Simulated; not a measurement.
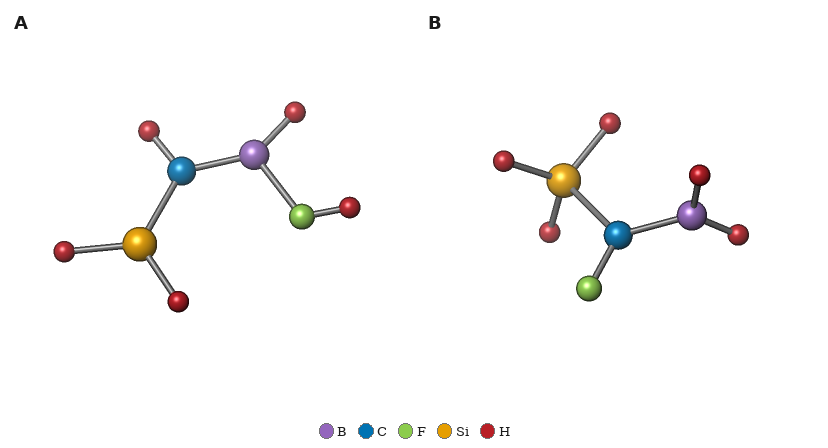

2 stationary structures of one formula. Charge +1, singlet. Geometries: PBE0-D4/def2-TZVP. Electronic energies: RHF-CCSD(T) (frozen core)/def2-TZVPP, without zero-point energy. No frequency run is at hand to confirm each as a minimum. Each is one conformer, not always the lowest.

> Rank them by energy, lowest first.

A is lowest; B lies 1.816 eV above it.

Of two timed runs behind this (CCSD(T)/def2-TZVPP), the shorter took 66 s of wall time and the longer 73 s, on 2 threads of Intel Xeon Platinum 8259CL. Shared hosts; development build.
